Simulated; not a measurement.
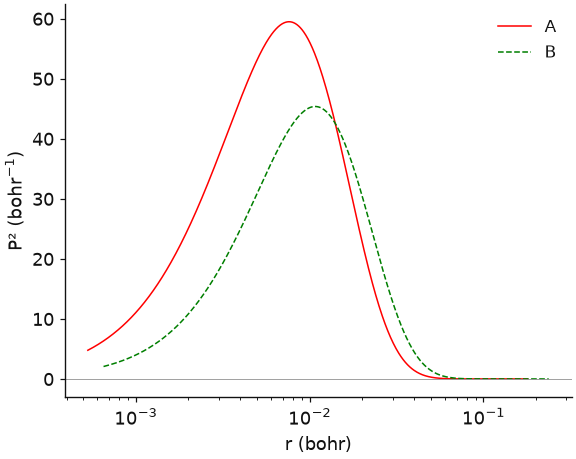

Two nuclei with the same 1 electrons, 1s1, were computed: Am⁹⁴⁺; Ir⁷⁶⁺. All numbers are computed, not measured: scalar-relativistic Kohn-Sham, r2SCAN, spin-unpolarised, spherical densities, finite nucleus (the in-house radial solver).

The plot shows P² of the 1s orbital in both runs (large components where relativistic).

> Which curve belongs to which run?

A is Am⁹⁴⁺ (⟨r⟩ = 0.0129 bohr, eigenvalue −141.5 keV); B is Ir⁷⁶⁺ (⟨r⟩ = 0.0173 bohr, eigenvalue −87.57 keV). The larger nuclear charge pulls the orbital in.

Time and hardware: two timed runs behind this needed 0.02 s of wall time each, on one thread (processor not recorded).
